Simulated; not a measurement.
# Ta (bcc): bands and what follows from them

What do the bands of Ta (bcc) imply? The runs give the Fermi surface and transport coefficients.

Computed with an electronic-structure code (DFT PBEsol, scalar-relativistic, plane waves, PAW, unless a step's input says otherwise).

5 further runs of the same task are left out: 5 set aside as unsound or not needed. Runs told in other sessions of the task aren't counted.

## Step 1: Starting point

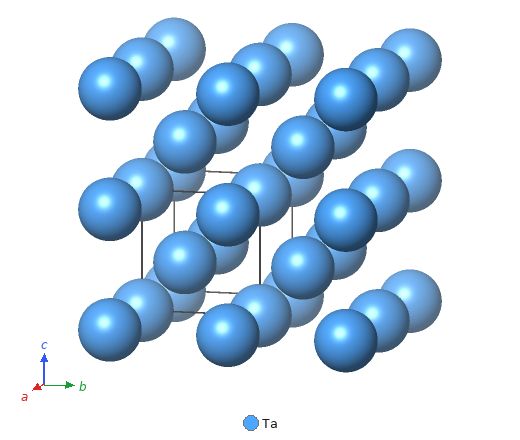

The starting structure, seen slightly off an axis (tantalum blue). 2×2×2 cells are drawn. Atoms on the faces are drawn again on the opposite ones. The cell drawn here is the conventional one.

Coordinates:

```
CELL_PARAMETERS angstrom
-1.65500 1.65500 1.65500
1.65500 -1.65500 1.65500
1.65500 1.65500 -1.65500
ATOMIC_POSITIONS crystal
Ta 0.00000 0.00000 0.00000
```

The cell is the measured one, not relaxed. At PBEsol, an earlier run found -5.15 GPa for this cell of 18.132 Å³/atom (14×14×14 mesh), a metal on this mesh. The cell is stretched at this level.

## Step 2: Bands on a fine mesh, Fermi surface

File input.yaml:

```yaml
crystal:
  lattice:
    - [-1.6549986157, 1.6549986157, 1.6549986157]
    - [1.6549986157, -1.6549986157, 1.6549986157]
    - [1.6549986157, 1.6549986157, -1.6549986157]
  atoms:
    - { symbol: Ta, position: [0.0, 0.0, 0.0] }
basis:
  ecutwfc: 420
  ecutrho_ratio: 4
kpoints:
  mp_grid: { grid: [14, 14, 14] }
hamiltonian:
  xc: pbesol
scf:
  occupations: { method: gaussian, width: 0.05 }
output:
  forces: true
  stress: true
  eigenvalues: true
  eigenstates:
    nscf_kmesh: { grid: [26, 26, 26] }
    de_dk: true
    e_range: [-2.5, 2.5]
  write_density: true
  write_potential: true
  elf: true
  volumetric_format: npy
```

Run with:

```console
$ dft run input.yaml --threads 4 --pin off --max-ram 9216MiB --backend cpu --events-out ev --progress --plain --runs-dir out
```

The program printed (excerpt; [...] marks lines left out):

```text
Warning: RAYON_NUM_THREADS=4 ignored (pool sized by the plan → 4); use --threads N
[...]
Pseudopotentials: kind: paw
Pseudopotential: Ta, paw, valence charge 13, recommended cutoff 420 eV (normal), Ta.paw
Functional definition: PBEsol
[...]
Crystal: 1 atoms, lattice volume = 18.132 Å³
Basis set: ecut = 420 eV, 369 PW (Γ), exchange–correlation on 40×40×40 points (8 copies of the dense FFT grid, shifted against one another)
Bands: 11, of which v1, the nominal top of the filled ones, is band 7 counted from 1 (6 counted from 0)
Symmetry: 48 space group operations
Space group: Im-3m (ITA 229), of the structure as read, at distance tolerance 2.6e-5 Å
k-points: 104 of 2744
[...]
SCF iter   1: F=—  HF=-9806.498980 eV  |F-HF|=—  |Δ(HF+E_count)|=         —  Δρ=2.20e-3  dr2=2.53e-4  ethr=1.77e-3  ⟨swp⟩=5.9  Hψ=6628  notcnv=0
[...]
SCF iter   8: F=-9806.498821 eV  HF=-9806.498821 eV  |F-HF|=1.09e-11  |Δ(HF+E_count)|=  7.46e-11  Δρ=3.13e-7  dr2=5.36e-12  ethr=1.00e-12  ⟨swp⟩=5.2  Hψ=5158  notcnv=0
[...]
NSCF: frozen V_eff on 511 k-points
SCF converged after 8 iterations
Free energy (F): -9806.498821 eV
[...]
E sigma→0 (E₀):  -9806.498250 eV
Entropy (-TS):   -0.001143 eV (-1.143 meV/atom)
Fermi energy:    18.304559 eV
[...]
--- Forces (eV/Å), atoms counted from 1 ---
  atom   1  Ta    -0.00000000     0.00000000    -0.00000000
[...]
--- Stress (GPa, compression-positive) ---
       -5.149471       0.000000      -0.000000
       -0.000000      -5.149471      -0.000000
       -0.000000      -0.000000      -5.149471
  P = ⅓ Tr σ = -5.1495 GPa (-51.495 kbar)
--- Band table (eV; the first three rows and the last of 104) ---
  k-point 0: bands = ["-48.7356", "-14.6856", "-14.6856", "-14.6856", "10.4466", "19.0482", "19.0482", "19.0482", "22.2951", "22.2951", "32.9403"]
[...]
--- Fermi surface from the table of eigenstates, both spin states counted (twice the sheets' area in a run without spin) ---
  How far the three rows differ hints at the mesh's error and does not bound it.
  reading                E - E_F (eV)   area (Å⁻²)  resistivity times mean free path along x, y, z (Ω·m²), under one mean free path over the surface
  by tetrahedra                0.0085       72.378  4.2239e-16  4.2239e-16  4.2239e-16
  by the states' slopes  not read: the table lacks a row of a band that the level cuts (widen output.eigenstates.e_range, raise output.eigenstates.top_band)
  on every second point        0.0091       75.806  4.0328e-16  4.0328e-16  4.0328e-16
```

Run time: 1.8 s. Hardware: 4 threads of Arm Neoverse V1, shared host; peak memory 0.31 GiB.

Read off: volume 18.132 Å³/atom, pressure -5.15 GPa, no gap.

Bands that cross the Fermi level on the 26×26×26 mesh (edges cut at 2.5 eV from it):

```csv
spin,band,lowest (eV),highest (eV)
both,6,-2.43,0.74
both,7,-1.50,2.42
```

Axes a, b and c in the maps are those of this run's conventional cell (a, b, c = 3.310, 3.310, 3.310 Å).

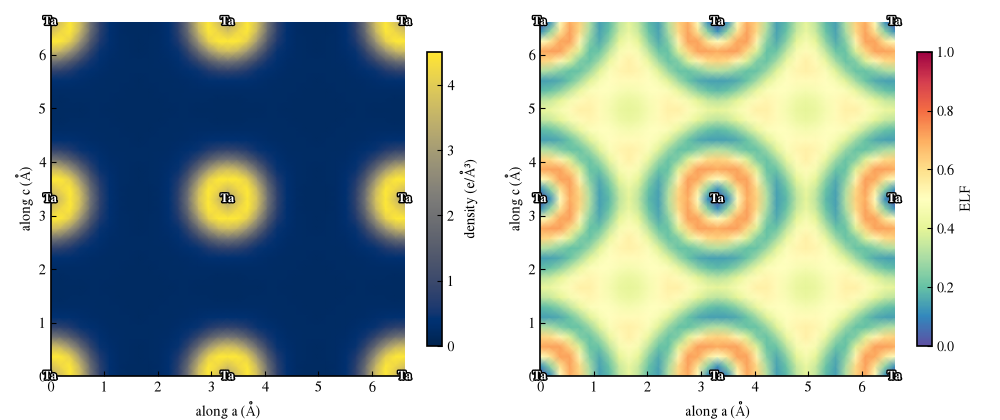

Density (left) and ELF (right) in a lattice plane of the grid's cell (edges 3.31 and 3.31 Å, at 0.000 of the third edge), which holds Ta. Only atoms in the plane are labelled. Both are smooth fields of the valence electrons: close to the nuclei they are not physical.

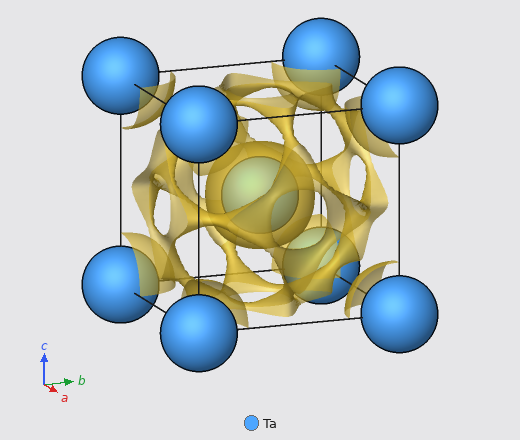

Surface of ELF = 0.49, drawn in one cell.

Maxima of ELF outside the ion cores: 0.55 between the atoms, 1.8 Å from Ta.

## Step 3: States of the whole zone by energy, transport at constant relaxation time

input.yaml, as its differences from that of step 2:

```diff
@@ -20,9 +20,2 @@
   eigenvalues: true
-  eigenstates:
-    nscf_kmesh: { grid: [26, 26, 26] }
-    de_dk: true
-    e_range: [-2.5, 2.5]
-  write_density: true
-  write_potential: true
-  elf: true
-  volumetric_format: npy
+  states_by_energy: { minimum_broadening: 0.025 }
```

Run with:

```console
$ dft run input.yaml --threads 4 --pin off --max-ram 9216MiB --backend cpu --events-out ev --progress --plain --runs-dir out
```

The program printed (excerpt; [...] marks lines left out):

```text
Warning: RAYON_NUM_THREADS=4 ignored (pool sized by the plan → 4); use --threads N
[...]
[... 3 set-up lines as earlier in the session ...]
[...]
Crystal: 1 atoms, lattice volume = 18.132 Å³
Basis set: ecut = 420 eV, 369 PW (Γ), exchange–correlation on 40×40×40 points (8 copies of the dense FFT grid, shifted against one another)
Bands: 11, of which v1, the nominal top of the filled ones, is band 7 counted from 1 (6 counted from 0)
[... 2 set-up lines as earlier in the session ...]
k-points: 104 of 2744
[...]
SCF iter   1: F=—  HF=-9806.498980 eV  |F-HF|=—  |Δ(HF+E_count)|=         —  Δρ=2.20e-3  dr2=2.53e-4  ethr=1.77e-3  ⟨swp⟩=5.9  Hψ=6628  notcnv=0
[...]
SCF iter   6: F=-9806.498821 eV  HF=-9806.498821 eV  |F-HF|=4.51e-10  |Δ(HF+E_count)|=   1.68e-8  Δρ=4.37e-6  dr2=1.00e-9  ethr=3.05e-10  ⟨swp⟩=3.9  Hψ=4129  notcnv=0
[...]
NSCF: frozen V_eff on 8 k-points
SCF converged after 6 iterations
Free energy (F): -9806.498821 eV
[...]
E sigma→0 (E₀):  -9806.498250 eV
Entropy (-TS):   -0.001143 eV (-1.143 meV/atom)
Fermi energy:    18.304564 eV
[...]
--- Forces (eV/Å), atoms counted from 1 ---
  atom   1  Ta    -0.00000000     0.00000000    -0.00000000
[...]
--- Stress (GPa, compression-positive) ---
       -5.149496      -0.000000       0.000000
       -0.000000      -5.149496      -0.000000
        0.000000      -0.000000      -5.149496
  P = ⅓ Tr σ = -5.1495 GPa (-51.495 kbar)
--- Band table (eV; the first three rows and the last of 104) ---
  k-point 0: bands = ["-48.7356", "-14.6856", "-14.6856", "-14.6856", "10.4466", "19.0482", "19.0482", "19.0482", "22.2951", "22.2951", "32.9403"]
[...]
```

Run time: 40 s. Hardware: 4 threads of Arm Neoverse V1, shared host; peak memory 0.84 GiB.

Read off: volume 18.132 Å³/atom, pressure -5.15 GPa, no gap.

A script then sums the file of states by energy over Fermi windows, for rigid-band transport at a constant relaxation time τ. Negative carriers are holes, and the chemical potential counts from the run's Fermi level:

```csv
T (K),electrons added (10¹⁹ cm⁻³),chemical potential (eV),σ/τ xx (10²⁰/Ω m s),Seebeck xx (μV/K),Lorenz xx (10⁻⁸ V²/K²)
300,0,0.013,15.9,2,2.43
300,1,0.013,15.9,2,2.43
300,-1,0.013,15.9,2,2.43
300,10,0.014,15.9,2,2.43
300,-10,0.011,15.9,2,2.43
300,100,0.027,15.9,2,2.43
300,-100,-0.001,16,2,2.43
600,0,0.017,15.8,4,2.38
600,1,0.017,15.8,4,2.38
600,-1,0.017,15.8,4,2.38
600,10,0.019,15.8,4,2.38
600,-10,0.016,15.8,4,2.38
600,100,0.031,15.8,4,2.38
600,-100,0.003,15.9,4,2.38
900,0,0.024,15.7,5,2.29
900,1,0.024,15.7,5,2.29
900,-1,0.024,15.7,5,2.29
900,10,0.026,15.6,5,2.29
900,-10,0.023,15.7,5,2.29
900,100,0.038,15.6,5,2.30
900,-100,0.011,15.7,4,2.29
```

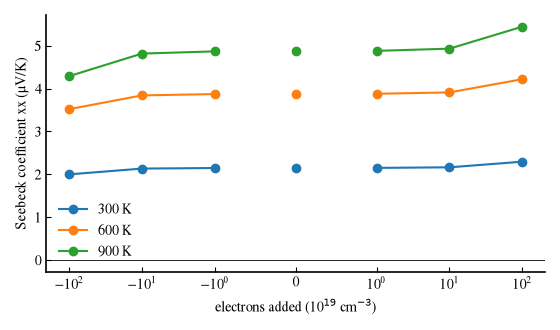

Seebeck coefficient against doping.

## Step 4: Outcome

| quantity | value |
| --- | --- |
| Fermi-surface area, spins summed | 72.38 Å⁻² |
| resistivity × mean free path, xx and zz | 0.42, 0.42 × 10⁻¹⁵ Ω m² |
| largest S²σ/τ along x | at 900 K with 100 × 10¹⁹ cm⁻³ electrons, S = 5 μV/K |

**Reading.** On the fine mesh the Fermi surface has sheets from 2 bands. Among the cases computed, S²σ/τ along x is largest at 900 K for electron doping of 100 × 10¹⁹ cm⁻³. That is the edge of the range tried, not a located peak. Spin–orbit coupling is left out, though the cell holds Ta; in elements this heavy it can shift levels and gaps by tenths of an eV.
